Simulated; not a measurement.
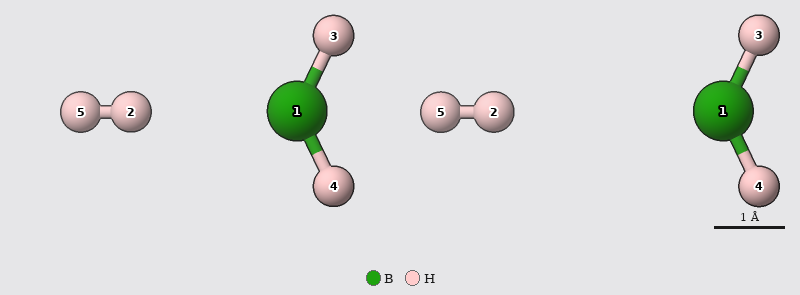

Two geometries of BH$_{4}$ (multiplicity 2), drawn at one scale. One is the start of a relaxation, the other its converged end. A ball-and-stick model, seen face on.

These are results of an electronic-structure code, UKS B3LYP/def2-SVP, not measurements. Set-up: collinear spin; force threshold 0.03 eV/Å; at most 50 steps.

Q: Which one is relaxed?

A: The right one is the relaxed one. The run was meant to prepare an end point of a later path (reaction) calculation, from a guessed geometry; whether the relaxed structure still is that end point isn't judged here. The atom that moves furthest after the best rigid fit is H5 (0.58 Å). By element the largest moves are H 0.58 Å, B 0.38 Å. Some distances before and after: H2–H5 0.722 → 0.762 Å. Over 5 geometry steps the energy falls by 2.16 kcal/mol. The largest force component goes from 1.9 to 0.0064 eV/Å. The run took 4.4 s on 1 thread of Arm Neoverse V1 (shared host), peak memory 0.091 GiB.

Limits of the set-up: the start holds two separate molecules, 2.4 Å apart at their closest, whose relative position is a soft coordinate and is computed without a dispersion correction.
